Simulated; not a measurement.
## Geometry relaxation, with input and output: Si$_{2}$H$_{5}$ClO (part 1 of 2)

System: Si$_{2}$H$_{5}$ClO.
Method: RKS r2SCAN-D4/def2-SVP.

It belongs to a series of runs on one base structure; here: end point B relaxed. Figures and captions count atoms from 1; the log counts them from 0 in places.

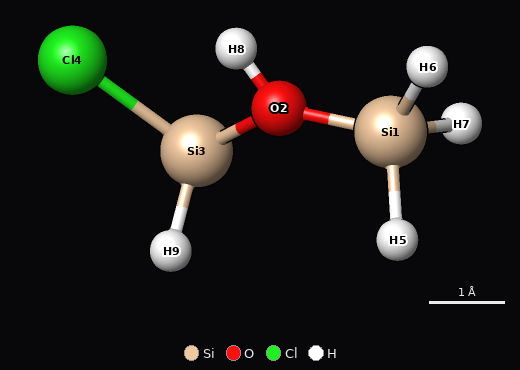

Figure 1. The starting structure (ball-and-stick view, seen at a tilt; atoms are numbered from 1 in the order of the input).

### Input
```yaml
crystal:
  periodic: [false, false, false]
  atoms:
    - { symbol: Si, position_ang: [0.478, 1.4412, 0.302] }
    - { symbol: O, position_ang: [0.4911, -0.165, 0.2467] }
    - { symbol: Si, position_ang: [-0.4694, -1.4107, -0.3029] }
    - { symbol: Cl, position_ang: [0.6589, -3.114, 0.1543] }
    - { symbol: H, position_ang: [0.335, 2.0028, -1.1109] }
    - { symbol: H, position_ang: [1.6492, 2.035, 0.9401] }
    - { symbol: H, position_ang: [-0.7423, 1.913, 1.0563] }
    - { symbol: H, position_ang: [0.95343, -0.86611, 0.77091] }
    - { symbol: H, position_ang: [-0.6124, -1.3243, -1.7172] }
basis:
  gaussian: { orbitals: def2-SVP }
hamiltonian:
  xc: r2scan
  dispersion: d4
relax:
  f_tol: 0.02
  max_steps: 50
```

Launched with:
```bash
dft run input.yaml --threads 2 --pin off --max-ram 3072MiB --backend cpu --events-out ev --progress --plain --runs-dir out
```

### Output
```
The last accepted step is kept in [file] (removed where the run ends without a failure and the disk answers)
Engine: dft, x86_64-unknown-linux-gnu
Functional definition: r2SCAN
  parameter k0 = 0.174
  parameter k1 = 0.065
  parameter a1 = 4.9479
  exchange = r2scan_x(k0 = k0, k1 = k1, a1 = a1)
  correlation = r2scan_c
1020 factors; their error is unknown
mean field evaluation 1: about -30388.0252 eV, gradient 4.0e1 eV
mean field evaluation 2: about -30384.9365 eV, gradient 5.9e1 eV
mean field evaluation 4: about -30390.9784 eV, gradient 2.1e0 eV
mean field evaluation 8: about -30390.9131 eV, gradient 2.3e-2 eV
mean field -30390.91312356 eV, -1116.8454575901 hartree, gradient 2.4e-5 eV, S^2 0.000000; 0 other end points of the search recorded, 0 dependent functions left out
the calculation of the forces begins
reference -30390.91313316 eV, -1116.8454579429 hartree; 29, 29 occupied and 64, 64 virtual orbitals, 1020 factors
relax step   1: F+E_penalty+E_count = -30390.96641280 eV  Δ(F+E_penalty+E_count) = +0.000e0 eV  max|allowed force component| = 7.718e0 eV/Å  Δτ_max = 0.0000 Å  (26 SCF iters, accepted)
these checks for a lower state are left out or cut short: starts, cluster_reference, orbital_swaps, neighbouring_geometries, increment
1020 factors; their error is unknown
mean field evaluation 16: about -30392.1944 eV, gradient 1.2e1 eV
mean field -30392.44727645 eV, -1116.9018366687 hartree, gradient 1.0e-5 eV, S^2 0.000000; 0 other end points of the search recorded, 0 dependent functions left out
[... from here on the field's lines of each further geometry are left out, up to the last ...]
relax step   2: F+E_penalty+E_count = -30392.50083225 eV  Δ(F+E_penalty+E_count) = -1.534e0 eV  max|allowed force component| = 4.203e0 eV/Å  Δτ_max = 0.1945 Å  (33 SCF iters, accepted)
relax step   3: F+E_penalty+E_count = -30393.18514477 eV  Δ(F+E_penalty+E_count) = -6.843e-1 eV  max|allowed force component| = 9.822e-1 eV/Å  Δτ_max = 0.1987 Å  (33 SCF iters, accepted)
relax step   4: F+E_penalty+E_count = -30393.29749760 eV  Δ(F+E_penalty+E_count) = -1.124e-1 eV  max|allowed force component| = 6.744e-1 eV/Å  Δτ_max = 0.1190 Å  (29 SCF iters, accepted)
relax step   5: F+E_penalty+E_count = -30393.33837311 eV  Δ(F+E_penalty+E_count) = -4.088e-2 eV  max|allowed force component| = 6.570e-1 eV/Å  Δτ_max = 0.1115 Å  (29 SCF iters, accepted)
relax step   6: F+E_penalty+E_count = -30393.35079342 eV  Δ(F+E_penalty+E_count) = -1.242e-2 eV  max|allowed force component| = 1.090e0 eV/Å  Δτ_max = 0.1260 Å  (29 SCF iters, accepted)
relax step   7: F+E_penalty+E_count = -30393.37064491 eV  Δ(F+E_penalty+E_count) = -1.985e-2 eV  max|allowed force component| = 4.150e-1 eV/Å  Δτ_max = 0.1939 Å  (29 SCF iters, accepted)
relax step   8: F+E_penalty+E_count = -30393.38094771 eV  Δ(F+E_penalty+E_count) = -1.030e-2 eV  max|allowed force component| = 2.525e-1 eV/Å  Δτ_max = 0.1221 Å  (28 SCF iters, accepted)
relax step   9: F+E_penalty+E_count = -30393.38435354 eV  Δ(F+E_penalty+E_count) = -3.406e-3 eV  max|allowed force component| = 1.548e-1 eV/Å  Δτ_max = 0.1034 Å  (28 SCF iters, accepted)
relax step  10: F+E_penalty+E_count = -30393.38513605 eV  Δ(F+E_penalty+E_count) = -7.825e-4 eV  max|allowed force component| = 8.495e-2 eV/Å  Δτ_max = 0.0462 Å  (29 SCF iters, accepted)
relax step  11: F+E_penalty+E_count = -30393.38619339 eV  Δ(F+E_penalty+E_count) = -1.057e-3 eV  max|allowed force component| = 4.332e-2 eV/Å  Δτ_max = 0.0348 Å  (30 SCF iters, accepted)
relax step  12: F+E_penalty+E_count = -30393.38645482 eV  Δ(F+E_penalty+E_count) = -2.614e-4 eV  max|allowed force component| = 4.475e-2 eV/Å  Δτ_max = 0.0193 Å  (30 SCF iters, accepted)
relax step  13: F+E_penalty+E_count = -30393.38684654 eV  Δ(F+E_penalty+E_count) = -3.917e-4 eV  max|allowed force component| = 2.749e-2 eV/Å  Δτ_max = 0.0113 Å  (30 SCF iters, accepted)
relax step  14: F+E_penalty+E_count = -30393.38716406 eV  Δ(F+E_penalty+E_count) = -3.175e-4 eV  max|allowed force component| = 2.484e-2 eV/Å  Δτ_max = 0.0130 Å  (30 SCF iters, accepted)
relax step  15: F+E_penalty+E_count = -30393.38807444 eV  Δ(F+E_penalty+E_count) = -9.104e-4 eV  max|allowed force component| = 3.881e-2 eV/Å  Δτ_max = 0.0581 Å  (28 SCF iters, accepted)
relax step  16: F+E_penalty+E_count = -30393.38867935 eV  Δ(F+E_penalty+E_count) = -6.049e-4 eV  max|allowed force component| = 6.733e-2 eV/Å  Δτ_max = 0.0463 Å  (29 SCF iters, accepted)
relax step  17: F+E_penalty+E_count = -30393.38943261 eV  Δ(F+E_penalty+E_count) = -7.533e-4 eV  max|allowed force component| = 7.483e-2 eV/Å  Δτ_max = 0.0367 Å  (30 SCF iters, accepted)
relax step  18: F+E_penalty+E_count = -30393.39046937 eV  Δ(F+E_penalty+E_count) = -1.037e-3 eV  max|allowed force component| = 6.764e-2 eV/Å  Δτ_max = 0.0555 Å  (29 SCF iters, accepted)
relax step  19: F+E_penalty+E_count = -30393.39102206 eV  Δ(F+E_penalty+E_count) = -5.527e-4 eV  max|allowed force component| = 7.570e-2 eV/Å  Δτ_max = 0.0479 Å  (28 SCF iters, accepted)
relax step  20: F+E_penalty+E_count = -30393.39068033 eV  Δ(F+E_penalty+E_count) = +3.417e-4 eV  max|allowed force component| = 1.351e-1 eV/Å  Δτ_max = 0.1107 Å  (29 SCF iters, rejected (line search))
relax step  21: F+E_penalty+E_count = -30393.39217455 eV  Δ(F+E_penalty+E_count) = -1.152e-3 eV  max|allowed force component| = 6.432e-2 eV/Å  Δτ_max = 0.0543 Å  (28 SCF iters, accepted)
relax step  22: F+E_penalty+E_count = -30393.39278442 eV  Δ(F+E_penalty+E_count) = -6.099e-4 eV  max|allowed force component| = 5.738e-2 eV/Å  Δτ_max = 0.0561 Å  (29 SCF iters, accepted)
relax step  23: F+E_penalty+E_count = -30393.39317762 eV  Δ(F+E_penalty+E_count) = -3.932e-4 eV  max|allowed force component| = 6.374e-2 eV/Å  Δτ_max = 0.0414 Å  (30 SCF iters, accepted)
relax step  24: F+E_penalty+E_count = -30393.39378892 eV  Δ(F+E_penalty+E_count) = -6.113e-4 eV  max|allowed force component| = 6.134e-2 eV/Å  Δτ_max = 0.0578 Å  (29 SCF iters, accepted)
relax step  25: F+E_penalty+E_count = -30393.39447883 eV  Δ(F+E_penalty+E_count) = -6.899e-4 eV  max|allowed force component| = 8.096e-2 eV/Å  Δτ_max = 0.0684 Å  (29 SCF iters, accepted)
relax step  26: F+E_penalty+E_count = -30393.39466976 eV  Δ(F+E_penalty+E_count) = -1.909e-4 eV  max|allowed force component| = 1.148e-1 eV/Å  Δτ_max = 0.0845 Å  (28 SCF iters, accepted)
relax step  27: F+E_penalty+E_count = -30393.39653354 eV  Δ(F+E_penalty+E_count) = -1.864e-3 eV  max|allowed force component| = 1.082e-1 eV/Å  Δτ_max = 0.0433 Å  (29 SCF iters, accepted)
relax step  28: F+E_penalty+E_count = -30393.40426019 eV  Δ(F+E_penalty+E_count) = -7.727e-3 eV  max|allowed force component| = 1.253e-1 eV/Å  Δτ_max = 0.1631 Å  (28 SCF iters, accepted)
relax step  29: F+E_penalty+E_count = -30393.41280407 eV  Δ(F+E_penalty+E_count) = -8.544e-3 eV  max|allowed force component| = 2.862e-1 eV/Å  Δτ_max = 0.1949 Å  (28 SCF iters, accepted)
relax step  30: F+E_penalty+E_count = -30393.41849337 eV  Δ(F+E_penalty+E_count) = -5.689e-3 eV  max|allowed force component| = 1.860e-1 eV/Å  Δτ_max = 0.0467 Å  (28 SCF iters, accepted)
relax step  31: F+E_penalty+E_count = -30393.42863049 eV  Δ(F+E_penalty+E_count) = -1.014e-2 eV  max|allowed force component| = 9.622e-2 eV/Å  Δτ_max = 0.1463 Å  (29 SCF iters, accepted)
relax step  32: F+E_penalty+E_count = -30393.43130013 eV  Δ(F+E_penalty+E_count) = -2.670e-3 eV  max|allowed force component| = 1.919e-1 eV/Å  Δτ_max = 0.1471 Å  (27 SCF iters, accepted)
relax step  33: F+E_penalty+E_count = -30393.43730697 eV  Δ(F+E_penalty+E_count) = -6.007e-3 eV  max|allowed force component| = 1.159e-1 eV/Å  Δτ_max = 0.0390 Å  (30 SCF iters, accepted)
relax step  34: F+E_penalty+E_count = -30393.44178368 eV  Δ(F+E_penalty+E_count) = -4.477e-3 eV  max|allowed force component| = 1.976e-1 eV/Å  Δτ_max = 0.0774 Å  (29 SCF iters, accepted)
relax step  35: F+E_penalty+E_count = -30393.44409517 eV  Δ(F+E_penalty+E_count) = -2.311e-3 eV  max|allowed force component| = 1.201e-1 eV/Å  Δτ_max = 0.0559 Å  (28 SCF iters, accepted)
relax step  36: F+E_penalty+E_count = -30393.44517572 eV  Δ(F+E_penalty+E_count) = -1.081e-3 eV  max|allowed force component| = 6.788e-2 eV/Å  Δτ_max = 0.0729 Å  (28 SCF iters, accepted)
relax step  37: F+E_penalty+E_count = -30393.44599611 eV  Δ(F+E_penalty+E_count) = -8.204e-4 eV  max|allowed force component| = 4.432e-2 eV/Å  Δτ_max = 0.0146 Å  (31 SCF iters, accepted)
relax step  38: F+E_penalty+E_count = -30393.44614019 eV  Δ(F+E_penalty+E_count) = -1.441e-4 eV  max|allowed force component| = 2.719e-2 eV/Å  Δτ_max = 0.0061 Å  (23 SCF iters, accepted)
the calculation of the forces begins
reference -30393.39104587 eV, -1116.9365195554 hartree; 29, 29 occupied and 64, 64 virtual orbitals, 1020 factors
relax step  39: F+E_penalty+E_count = -30393.44621691 eV  Δ(F+E_penalty+E_count) = -7.673e-5 eV  max|allowed force component| = 1.590e-2 eV/Å  Δτ_max = 0.0084 Å  (24 SCF iters, accepted)
1020 factors; their error is unknown
mean field evaluation 288: about -30393.4715 eV, gradient 7.0e-1 eV
```

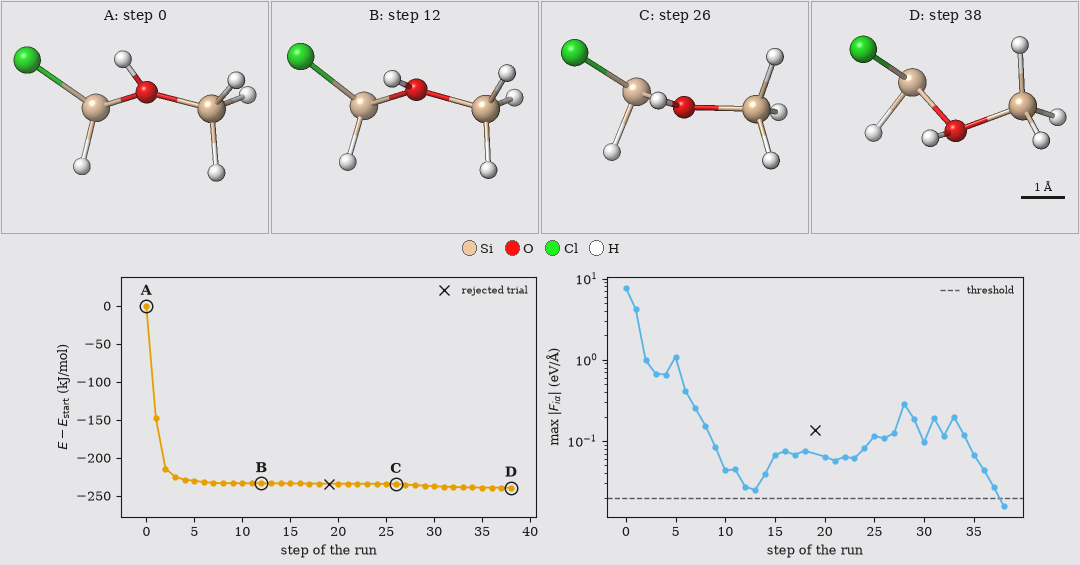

Figure 2. Frames of the relaxation (ball-and-stick view, seen at a tilt) above the curves, on which the letters mark them (the first geometry is step 0 here and step 1 in the log).

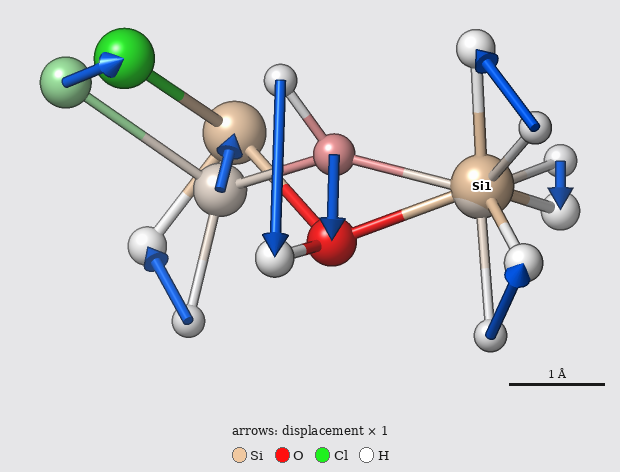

Figure 3. Start (faint) and end (solid) with the displacements as blue arrows, at true length (ball-and-stick view, seen at a tilt). The two geometries are laid on each other by the best rigid fit. Over 38 geometry steps the energy falls by 239.3 kJ/mol. Largest force component: 7.7 eV/Å at the start, 0.016 eV/Å at the end. The line search rejected the trial step at point 19 (counted from 0) and went back. The atom that moves furthest after the best rigid fit is H8 (1.91 Å). By element the largest moves are H 1.91 Å, O 0.92 Å, Cl 0.92 Å, Si 0.71 Å. Among the contacts that change: O2–Si3 1.666 → 2.035 Å, Si1–O2 1.607 → 1.733 Å, Si3–H9 1.424 → 1.528 Å, Si3–Cl4 2.094 → 2.169 Å. Among the angles that change: Si1–O2–Si3 138.9° → 114.6°, Si3–O2–H8 85.1° → 107.0°, O2–Si3–H9 109.9° → 88.6°. (Atoms are counted from 1 in the order of the input.)

```
mean field -30393.39103602 eV, -1116.9365191934 hartree, gradient 9.0e-6 eV, S^2 0.000000; 1 other end points of the search recorded, 0 dependent functions left out
the calculation of the forces begins
reference -30393.39104587 eV, -1116.9365195554 hartree; 29, 29 occupied and 64, 64 virtual orbitals, 1020 factors
Total energy: -30393.44622677 eV, -1116.9385474159 hartree
Atom 0 at     0.456027     1.451893     0.361963 Å, force    -0.002586    -0.001011    -0.001540 eV/Å
Atom 1 at     0.286314     0.027591    -0.610035 Å, force     0.008965    -0.012964    -0.000019 eV/Å
Atom 2 at    -0.764100    -1.476720     0.269899 Å, force     0.000510    -0.000834     0.004255 eV/Å
Atom 3 at     1.119052    -2.481492     0.653835 Å, force    -0.007947     0.005927    -0.001048 eV/Å
Atom 4 at     1.465335     2.281548    -0.349689 Å, force     0.001591    -0.002519    -0.001793 eV/Å
Atom 5 at     0.924429     1.080421     1.719961 Å, force     0.003261    -0.002280     0.000728 eV/Å
Atom 6 at    -0.880860     2.085573     0.371077 Å, force    -0.002040    -0.001069     0.000243 eV/Å
Atom 7 at     1.106108    -0.365551    -0.964069 Å, force    -0.002943     0.015901     0.000406 eV/Å
Atom 8 at    -0.970774    -2.091374    -1.113632 Å, force     0.001190    -0.001149    -0.001230 eV/Å
Dipole moment:     0.254529     0.807047    -0.278747 e Å
```

### Trajectory as extended XYZ (Å, eV, eV/Å), 39 frames, from step=1 to step=39
```
9
Properties=species:S:1:pos:R:3:forces:R:3 step=1 energy=-30390.96641
Si    0.4780    1.4412    0.3020   -1.2746   5.2723  -0.4139
O     0.4911   -0.1650    0.2467    4.1228  -1.0735   0.5130
Si   -0.4694   -1.4107   -0.3029   -7.7181  -3.5999   0.3123
Cl    0.6589   -3.1140    0.1543    1.3507  -0.2361  -0.1808
H     0.3350    2.0028   -1.1109    0.1882  -0.5493   0.5379
H     1.6492    2.0350    0.9401    0.5755  -0.2701   0.2271
H    -0.7423    1.9130    1.0563    0.3164  -0.3993  -0.1249
H     0.9534   -0.8661    0.7709    1.2464   0.6318   1.1421
H    -0.6124   -1.3243   -1.7172    1.1926   0.2241  -2.0129
9
Properties=species:S:1:pos:R:3:forces:R:3 step=2 energy=-30392.50083
Si    0.4725    1.4769    0.2913   -0.6883   2.6460  -0.0302
O     0.5087   -0.1785    0.2188    2.5956  -0.9286   0.6278
Si   -0.6535   -1.4184   -0.2405   -4.2033  -2.2637  -0.7072
Cl    0.7079   -3.0626    0.1209    0.4654   0.2312   0.0648
H     0.3412    1.9856   -1.1094    0.1068  -0.2611   0.1597
H     1.6755    2.0191    0.9441    0.3048  -0.2265   0.0856
H    -0.7387    1.8921    1.0621    0.1287  -0.1698  -0.0378
H     0.9639   -0.8578    0.7912    0.7667   0.8068   0.2069
H    -0.5360   -1.3446   -1.7391    0.5236   0.1656  -0.3697
9
Properties=species:S:1:pos:R:3:forces:R:3 step=3 energy=-30393.18514
Si    0.4483    1.5054    0.2954    0.1360   0.1047   0.0595
O     0.5498   -0.2082    0.1841    0.6528   0.0057   0.7220
Si   -0.8484   -1.4529   -0.2237   -0.3864  -0.7692  -0.9822
Cl    0.7167   -2.9848    0.1632   -0.2204   0.1098   0.1235
H     0.3595    1.9609   -1.1070   -0.0162   0.0568  -0.0799
H     1.6851    1.9822    0.9648    0.0050  -0.0654   0.0024
H    -0.7670    1.8684    1.0622   -0.0352  -0.0287   0.0487
H     1.0791   -0.8421    0.7439    0.1243   0.6451  -0.3142
H    -0.4815   -1.3171   -1.7435   -0.2600  -0.0588   0.4202
9
Properties=species:S:1:pos:R:3:forces:R:3 step=4 energy=-30393.29750
Si    0.4489    1.5378    0.3117    0.1771  -0.4399   0.0409
O     0.5499   -0.1885    0.2171    0.4033  -0.2050   0.4126
Si   -0.8766   -1.5109   -0.2775    0.0160  -0.3476  -0.2041
Cl    0.6841   -3.0151    0.1956   -0.2372   0.1917  -0.0398
H     0.3793    1.9871   -1.0964   -0.0159   0.1001  -0.0318
H     1.6870    1.9893    0.9992   -0.0310   0.0091  -0.0176
H    -0.7760    1.8899    1.0692   -0.0152   0.0163   0.0205
H     1.1793   -0.7896    0.7071   -0.3619   0.6744  -0.4349
H    -0.5343   -1.3881   -1.7866    0.0648   0.0009   0.2542
9
Properties=species:S:1:pos:R:3:forces:R:3 step=5 energy=-30393.33837
Si    0.4480    1.5434    0.3198    0.0685  -0.3350  -0.0345
O     0.5280   -0.1763    0.2191    0.5155  -0.4186   0.4313
Si   -0.9092   -1.5501   -0.2877    0.1495  -0.0889  -0.0527
Cl    0.6293   -3.0323    0.2154   -0.1112   0.0673   0.0302
H     0.3816    2.0252   -1.0815    0.0004   0.0856   0.0165
H     1.6849    1.9846    1.0148   -0.0046   0.0070  -0.0111
H    -0.7767    1.8984    1.0789    0.0055   0.0084   0.0067
H     1.2396   -0.7508    0.6217   -0.6153   0.6570  -0.4337
H    -0.4841   -1.4302   -1.7612   -0.0083   0.0172   0.0474
9
Properties=species:S:1:pos:R:3:forces:R:3 step=6 energy=-30393.35079
Si    0.4495    1.5409    0.3267   -0.1709  -0.0174  -0.0516
O     0.5002   -0.1703    0.2139   -0.8971   0.6580  -0.3319
Si   -0.9009   -1.5680   -0.3075   -0.0970  -0.1074   0.0046
Cl    0.5702   -3.0700    0.2748   -0.0497   0.1136  -0.0005
H     0.3721    2.0638   -1.0598    0.0009   0.0558   0.0153
H     1.6897    1.9716    1.0140    0.0870  -0.0328   0.0155
H    -0.7580    1.8862    1.1159   -0.0093   0.0271  -0.0200
H     1.2450   -0.6716    0.5238    1.0900  -0.7027   0.3824
H    -0.4263   -1.4707   -1.7625    0.0460   0.0057  -0.0137
9
Properties=species:S:1:pos:R:3:forces:R:3 step=7 energy=-30393.37064
Si    0.4319    1.5366    0.3340    0.0235   0.0348   0.0129
O     0.5072   -0.1697    0.2166    0.3410  -0.4045   0.1985
Si   -0.9252   -1.5664   -0.2924    0.2247   0.0925  -0.2980
Cl    0.4943   -3.0818    0.3571   -0.0338   0.0978  -0.0384
H     0.3703    2.0921   -1.0413   -0.0025   0.0517   0.0004
H     1.6708    1.9588    1.0384    0.0044   0.0078  -0.0130
H    -0.7881    1.8677    1.1118    0.0129  -0.0343  -0.0291
H     1.3422   -0.6740    0.3561   -0.4150   0.2859  -0.0916
H    -0.3619   -1.4513   -1.7410   -0.1552  -0.1316   0.2583
9
Properties=species:S:1:pos:R:3:forces:R:3 step=8 energy=-30393.38095
Si    0.4405    1.5232    0.3223    0.0397   0.1979   0.1105
O     0.5231   -0.1828    0.3181   -0.1024  -0.2525  -0.0248
Si   -0.9180   -1.5531   -0.2337    0.0233  -0.0316  -0.0208
Cl    0.5346   -3.0970    0.2428   -0.0176   0.0757   0.0046
H     0.4375    2.0294   -1.0739    0.0197  -0.0001  -0.0179
H     1.6320    2.0014    1.0734    0.0046  -0.0050  -0.0423
H    -0.8199    1.8613    1.0241   -0.0223  -0.0200  -0.0259
H     1.3622   -0.6757    0.3585    0.0550   0.0282  -0.0237
H    -0.4504   -1.3948   -1.6924    0.0000   0.0073   0.0403
9
Properties=species:S:1:pos:R:3:forces:R:3 step=9 energy=-30393.38435
Si    0.4381    1.5276    0.3312   -0.0226   0.0346   0.0639
O     0.5117   -0.1869    0.3028   -0.0916   0.0338   0.0285
Si   -0.9137   -1.5546   -0.2153   -0.0739  -0.0496   0.0160
Cl    0.5288   -3.0991    0.2753   -0.0017   0.0619  -0.0084
H     0.4716    2.0432   -1.0608    0.0067   0.0316  -0.0166
H     1.6232    1.9792    1.1053    0.0103   0.0153  -0.0167
H    -0.8377    1.8540    1.0118    0.0091  -0.0179  -0.0312
H     1.3680   -0.6437    0.2604    0.1548  -0.0953  -0.0066
H    -0.4485   -1.4078   -1.6713    0.0091  -0.0143  -0.0289
9
Properties=species:S:1:pos:R:3:forces:R:3 step=10 energy=-30393.38514
Si    0.4419    1.5254    0.3381   -0.0192   0.0061  -0.0202
O     0.5074   -0.1899    0.2905    0.0045   0.0849   0.0023
Si   -0.9309   -1.5567   -0.2282    0.0617   0.0079  -0.0284
Cl    0.5412   -3.0593    0.2951    0.0007  -0.0769   0.0136
H     0.4732    2.0618   -1.0467    0.0019   0.0119  -0.0204
H     1.6334    1.9770    1.1017    0.0015  -0.0081   0.0246
H    -0.8362    1.8451    1.0150    0.0038  -0.0022   0.0079
H     1.3636   -0.6562    0.2600   -0.0224  -0.0302  -0.0041
H    -0.4520   -1.4354   -1.6863   -0.0324   0.0065   0.0247
9
Properties=species:S:1:pos:R:3:forces:R:3 step=11 energy=-30393.38619
Si    0.4427    1.5268    0.3343   -0.0026  -0.0154   0.0049
O     0.5153   -0.1900    0.3027    0.0433   0.0248  -0.0262
Si   -0.9206   -1.5579   -0.2124   -0.0390  -0.0095   0.0423
Cl    0.5458   -3.0787    0.2808   -0.0022   0.0057  -0.0290
H     0.4896    2.0548   -1.0543    0.0051   0.0019  -0.0032
H     1.6218    1.9852    1.1145   -0.0113  -0.0026   0.0049
H    -0.8459    1.8430    0.9942    0.0130  -0.0064  -0.0041
H     1.3715   -0.6567    0.2573   -0.0400   0.0145   0.0050
H    -0.4785   -1.4145   -1.6779    0.0337  -0.0130   0.0054
```

Time and hardware: the r2SCAN-D4/def2-SVP relaxation behind this (9 atoms in its input) needed 1.8 min of wall time on 2 threads of AMD EPYC 7R43 (Zen 3), with a peak memory of 0.16 GiB. The host was shared with other jobs. The program was a development build.
